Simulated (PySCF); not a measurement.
## Electronic structure of C3H6O2SSi2 (SMILES O=C1O/C(=C\S[SiH3])[SiH2]1) in real space

Input file:

```
{"job": {"kind": "nmr", "xc": "PBE", "basis": "pcSseg-1", "pop": false}, "charge": 0, "multiplicity": 1}
O     -2.265531     1.459991     2.588731
C     -1.876573     1.100149     1.519371
O     -0.567262     1.071490     1.138970
C     -0.647972     0.572126    -0.163929
C      0.406804     0.363093    -0.935508
S      2.069913     0.758876    -0.471814
Si     2.771086    -1.243186    -0.138165
Si    -2.550022     0.413813    -0.174882
H      0.280988    -0.033400    -1.929932
H      4.182285    -1.048245     0.135444
H      2.023872    -1.812149     0.976827
H      2.517594    -2.006086    -1.357265
H     -3.069921    -0.947894    -0.167749
H     -3.275259     1.351422    -1.020098
```

Command:

```sh
OMP_NUM_THREADS=1 python ens_run.py task.json out
```

Geometry: GFN2-xTB.

Method: PySCF 2.14.0, PBE/pcSseg-1, SCF density, gas phase, non-relativistic.

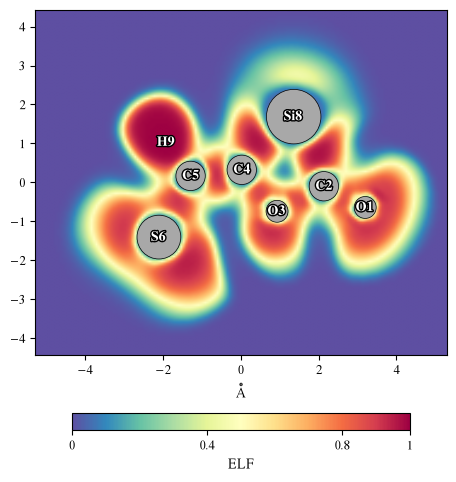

Figure 1. Electron localisation function on the plane of atoms O3, C4 and Si8. Grey discs cover the atomic cores.

What does the map show?

Answer.
- The plane passes through O, C, S, Si and H nuclei.
- C–O (1.19 Å): the ELF peaks at about 0.85 between the atoms; a short, multiple covalent bond.
- C–C (1.32 Å): the ELF peaks at about 0.90 between the atoms; a multiple bond.
- C–S (1.77 Å): the ELF peaks at about 0.90 between the atoms, as expected for a covalent bond.
- C–Si (1.91 Å): the ELF peaks at about 0.95 between the atoms: a covalent bond.
- C–H (1.08 Å): the ELF climbs to about 1 towards the hydrogen, as it does in any bond to H; a covalent bond by its length.
- The ELF also peaks beside S6, O3 and O1, away from the bonds: lone-pair regions.

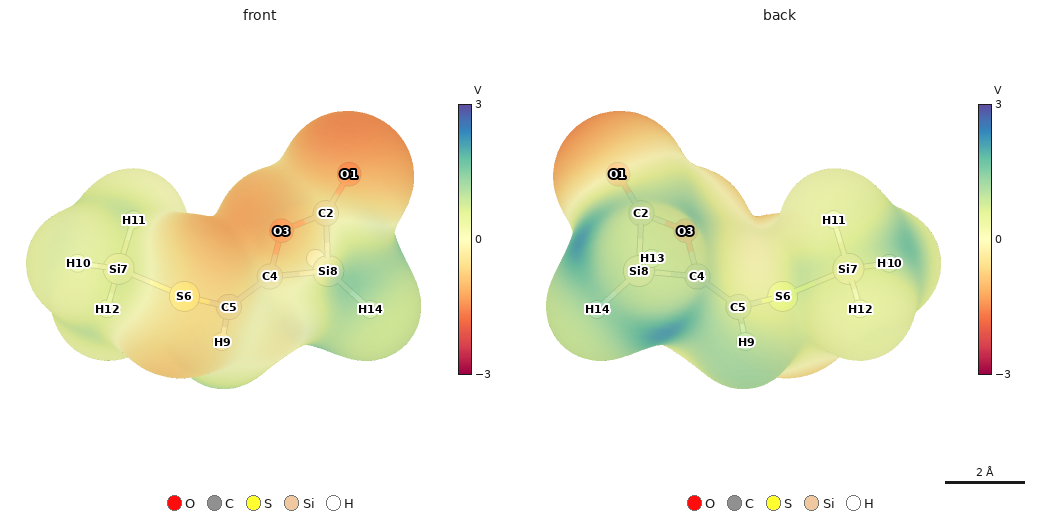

Figure 2. The molecular electrostatic potential painted on the density surface at 0.002 e/bohr³, seen from the front and from behind; red is negative and blue positive.

Describe the electrostatic potential map.

Answer. The most negative region (about −1.5 V) lies over O1, the most positive (about +2.1 V) over Si8. O1 is a likely acceptor of a hydrogen bond.

How polar is the molecule by this calculation?

Answer. Its dipole moment is 4.18 D.

Timing: the PBE/pcSseg-1 NMR shielding run behind this (14 atoms in its input) took 46 s of wall time on one thread of Arm Neoverse V1, with a peak memory of 0.7 GiB. The host was shared with other jobs, which can slow a run.
